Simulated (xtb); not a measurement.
**GFN2-xTB run of C3H6O2 (1,3-dioxolane)**

Wanted: a structure relaxation of C3H6O2 (1,3-dioxolane). 

The calculation is run with xtb 6.7.1 later snapshot.

4 further runs of the same task are left out: 4 set aside as unsound or not needed.

## 1. The system as given

C3H6O2: 11 atoms, total charge 0, spin state singlet. SMILES: `C1COCO1`. All atoms were displaced at random from a relaxed shape. The run starts from this shape.

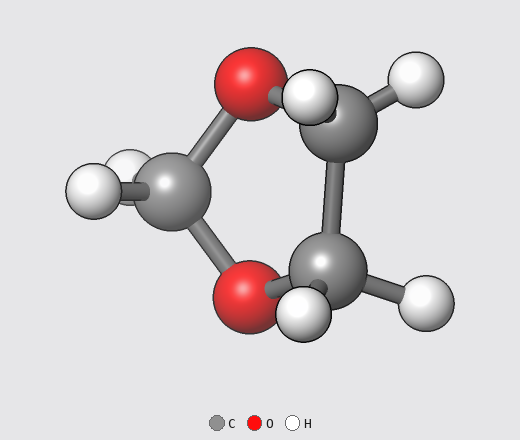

The structure, seen from a chosen angle (carbon grey, oxygen red, hydrogen white).

## 2. A structure relaxation at GFN2-xTB

detailed.inp reads:

```
$chrg 0
$spin 0
$end
```

mol.xyz reads:

```xyz
11
C3H6O2
C      0.01049     0.99763    -0.45797
C     -0.02048    -0.49096    -0.92622
O     -0.47236    -1.24132     0.07917
C     -0.08477    -0.49863     1.17400
O     -0.36728     0.86041     0.87774
H      1.00652     1.36350    -0.55436
H     -0.61563     1.64134    -0.81516
H     -0.78503    -0.52239    -1.75327
H      0.90918    -0.79542    -1.31774
H      0.98608    -0.60289     1.48776
H     -0.75779    -0.73237     2.05526
```

Command:

```sh
$ xtb mol.xyz --input detailed.inp --opt tight > run.log 2> xtb.err
```

Standard output:

```text
* xtb version 6.7.1
[...]
          :  # basis functions                  26          :
[...]
          :  # electrons                        30          :
[...]
          :  Hamiltonian                  GFN2-xTB          :
[...]
          :  net charge                          0          :
          :  unpaired electrons                  0          :
[...]
   *** convergence criteria satisfied after 10 iterations ***
[...]
   *** GEOMETRY OPTIMIZATION CONVERGED AFTER 8 ITERATIONS ***
[...]
   *** convergence criteria satisfied after 3 iterations ***
[...]
         ::                     SUMMARY                     ::
         :::::::::::::::::::::::::::::::::::::::::::::::::::::
         :: total energy             -17.604791131056 Eh    ::
         :: gradient norm              0.000081320477 Eh/a0 ::
         :: HOMO-LUMO gap             11.470096618155 eV    ::
         ::.................................................::
         :: SCC energy               -17.743153368143 Eh    ::
         :: -> isotropic ES            0.037311479459 Eh    ::
         :: -> anisotropic ES          0.001542487525 Eh    ::
         :: -> anisotropic XC         -0.001385281850 Eh    ::
         :: -> dispersion             -0.005143684088 Eh    ::
         :: repulsion energy           0.138362237087 Eh    ::
         :: add. restraining           0.000000000000 Eh    ::
         :: total charge              -0.000000000000 e     ::
         :::::::::::::::::::::::::::::::::::::::::::::::::::::
[...]
        15        2.0000           -0.4124477             -11.2233 (HOMO)
        16                          0.0090706               0.2468 (LUMO)
[...]
     #   Z          covCN         q      C6AA      α(0)
     1   6          3.771     0.073    19.395     6.276
     2   6          3.773     0.073    19.391     6.275
     3   8          1.703    -0.315    19.263     5.926
     4   6          3.748     0.225    17.155     5.907
     5   8          1.703    -0.316    19.271     5.927
     6   1          0.924     0.037     2.492     2.469
     7   1          0.924     0.057     2.231     2.336
     8   1          0.924     0.058     2.227     2.334
     9   1          0.924     0.037     2.496     2.471
    10   1          0.922     0.012     2.863     2.646
    11   1          0.924     0.061     2.193     2.316
[...]
molecular dipole:
                 x           y           z       tot (Debye)
 q only:        0.335       0.146      -0.440
   full:        0.490       0.149      -0.475       1.776
molecular quadrupole (traceless):
[...]
          | TOTAL ENERGY              -17.604791131056 Eh   |
          | GRADIENT NORM               0.000081320477 Eh/α |
          | HOMO-LUMO GAP              11.470096618155 eV   |
           -------------------------------------------------
[...]
```

Standard error:

```text
normal termination of xtb
```

It also wrote xtbopt.xyz:

```text
11
 energy: -17.604791131056 gnorm: 0.000081320477 xtb: 6.7.1
C            0.03216802229565        0.98998324133479       -0.44018805049074
C           -0.04913574155439       -0.45278696908937       -0.99346873125744
O           -0.46049915783748       -1.22644807597887        0.11602007378557
C           -0.10796101344065       -0.48125165603476        1.24379711415151
O           -0.32792082924967        0.86040739870227        0.92115766601680
H            1.04868114811486        1.39262892649955       -0.53247380391425
H           -0.67525345522178        1.67311544864087       -0.91191574495683
H           -0.79333880236383       -0.57185104486563       -1.78168009402413
H            0.92911977887897       -0.79189138828997       -1.35705706997257
H            0.95846127433544       -0.64834833718540        1.50161964739084
H           -0.74539122395712       -0.76465754373348        2.08339899327123
```

Wall time 0.046 s (1 thread of Arm Neoverse V2, shared host).

The path in brief:

| step | energy from the first frame kept (eV) |
| --- | --- |
| 0 | 0.0000 |
| 1 | -0.6521 |
| 2 | -0.7262 |
| 3 | -0.7340 |
| 4 | -0.7354 |
| 5 | -0.7357 |
| 6 | -0.7357 |
| 7 | -0.7357 |

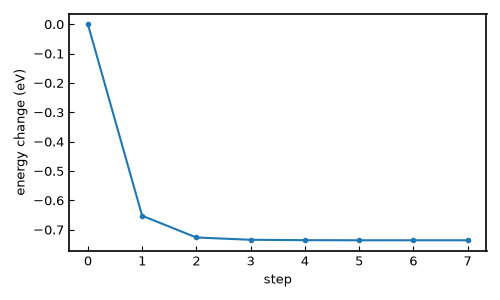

Energy along the run.

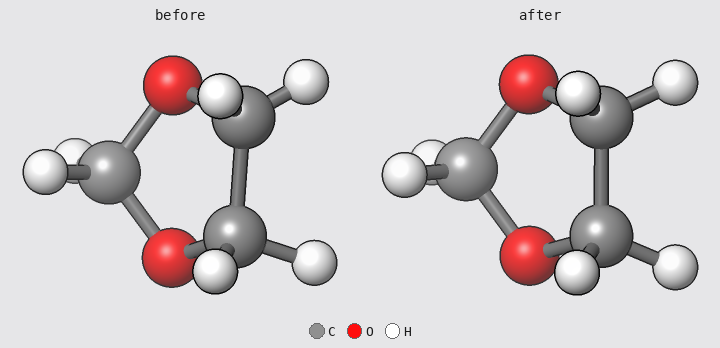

Before and after, at one scale.

After the run. Bond lengths: C1–C2 1.547 Å, C2–O3 1.414 Å, O3–C4 1.397 Å, C1–O5 1.414 Å, C4–O5 1.397 Å, C1–H6 1.097 Å, C1–H7 1.091 Å, C2–H8 1.091 Å, C2–H9 1.097 Å, C4–H10 1.110 Å, C4–H11 1.092 Å. Some angles: C1–C2–O3 104.2°, C2–C1–O5 104.2°, C2–O3–C4 105.6°, O3–C4–O5 106.6°, C1–O5–C4 105.7°, C1–C2–H8 113.3°, C1–C2–H9 111.1°, O3–C2–H8 108.0°, O3–C2–H9 110.5°, C2–C1–H6 111.1°.

## 3. Outcome

At GFN2-xTB:

| quantity | value |
| --- | --- |
| total energy at the end | -17.60479 Eh |
| dipole moment | 1.78 D |
| HOMO energy | -11.22 eV |
| LUMO energy | 0.25 eV |
| HOMO–LUMO gap | 11.47 eV |
| dispersion energy | -13.50 kJ/mol |
| mean polarisability (D4 model) | 44.9 bohr³ |

At the final geometry: Bond lengths: C1–C2 1.547 Å, C2–O3 1.414 Å, O3–C4 1.397 Å, C1–O5 1.414 Å, C4–O5 1.397 Å, C1–H6 1.097 Å, C1–H7 1.091 Å, C2–H8 1.091 Å, C2–H9 1.097 Å, C4–H10 1.110 Å, C4–H11 1.092 Å. Some angles: C1–C2–O3 104.2°, C2–C1–O5 104.2°, C2–O3–C4 105.6°, O3–C4–O5 106.6°, C1–O5–C4 105.7°, C1–C2–H8 113.3°, C1–C2–H9 111.1°, O3–C2–H8 108.0°, O3–C2–H9 110.5°, C2–C1–H6 111.1°. The optimisation took 8 steps and changed the energy by -0.736 eV.
